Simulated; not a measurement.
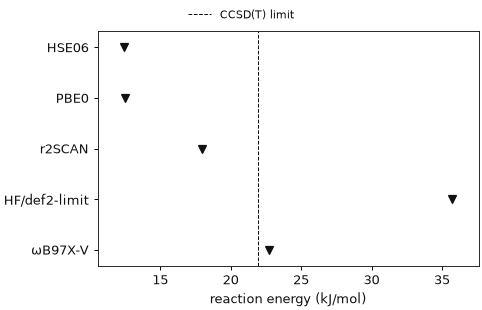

Electronic reaction energy of AlSiNH₆ ([AlH2][NH][SiH3]) + AsH₃ ([AsH3]) → SiAsH₅ ([SiH3][AsH2]) + AlNH₄ ([NH2][AlH2]) (SMILES in brackets) at several levels (functionals in def2-TZVPP unless a basis is named), isolated molecules at PBE0-D4 triple-zeta geometries, minima by their frequencies, no zero-point or thermal terms. The line is frozen-core CCSD(T) at the basis limit (MP2 extrapolated from triple and quadruple zeta, plus CCSD(T) less MP2 in a smaller set). No dispersion term is added to HSE06, PBE0 and r2SCAN.

Which level comes closest to the line (CCSD(T) limit), and which misses most?

Closest ωB97X-V (22.7 kJ/mol), against 21.9 kJ/mol; farthest HF/def2-limit (35.7 kJ/mol).

Give the values.

| level | kJ/mol | less CCSD(T) limit |
| --- | --- | --- |
| HSE06 | 12.4 | −9.5 |
| PBE0 | 12.5 | −9.4 |
| r2SCAN | 17.9 | −4.0 |
| HF/def2-limit | 35.7 | 13.8 |
| ωB97X-V | 22.7 | 0.8 |
| CCSD(T) limit | 21.9 | 0.0 |

Note: no scalar relativity up to krypton; outer-core shells are correlated without core-valence functions, which makes the correlated values less sure.
